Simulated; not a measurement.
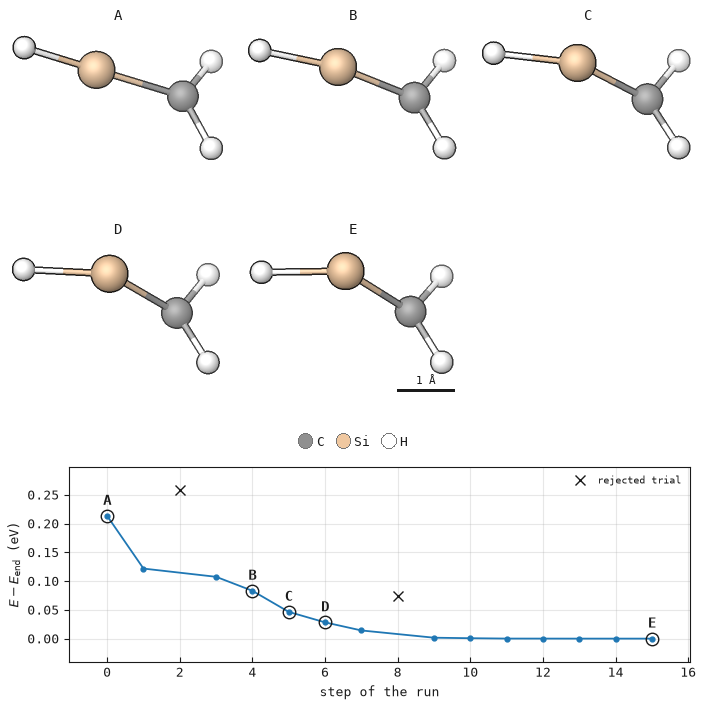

Frames of a relaxation of CH$_{3}$Si (charge +1), marked on the history of the run. Style: ball-and-stick. Shown at a tilt.

These are results of RKS PBE0-D4/def2-TZVP, not measurements. Settings: force threshold 0.005 eV/Å; at most 200 steps.

> What happens along the run?

The atom that moves furthest after the best rigid fit is the Si atom (0.47 Å). By element the largest moves are Si 0.47 Å, H 0.33 Å, C 0.14 Å. Near-neighbour distances that change, for instance: H–Si 1.450 → 1.484 Å, C–Si 1.736 → 1.713 Å, C–H 1.087 → 1.094 Å. Bond angles that change, for instance: C–Si–H 179.9° → 130.6°, H–C–H 116.8° → 113.6°. Over 13 accepted moves (15 points after the start) the energy falls by 0.213 eV. The largest force component goes from 2.7 to 0.0047 eV/Å. The line search rejected the trial steps at points 2, 8 of the run, counted from 0. From step 0 to 4: the Si atom moves most (0.15 Å), energy −0.130 eV. From step 4 to 5: the Si atom moves most (0.15 Å), energy −0.037 eV. From step 5 to 6: the Si atom moves most (0.11 Å), energy −0.018 eV. From step 6 to 15: an H atom moves most (0.10 Å), energy −0.028 eV.

```csv
step,"E − E(0), eV","largest force component, eV/Å",note
0,0.0000,2.6919,
1,-0.0915,1.1100,
2,0.0443,1.5333,rejected
3,-0.1058,0.3382,
4,-0.1302,0.4352,
5,-0.1668,0.8217,
6,-0.1850,0.4647,
7,-0.1991,0.3307,
8,-0.1394,0.9690,rejected
9,-0.2117,0.1880,
10,-0.2126,0.1096,
11,-0.2132,0.0553,
12,-0.2132,0.0267,
13,-0.2133,0.0074,
14,-0.2133,0.0075,
15,-0.2133,0.0047,
```

Cost: the PBE0-D4/def2-TZVP relaxation behind this (5 atoms in its input) took 12 s of wall time on 2 threads of Intel Xeon at 2.6 GHz. The command was `dft run in.yaml --threads 2 --pin off --events-out ev --progress --plain --max-ram 4352MiB`. The host was shared, so the time is rough. The program was a development build.
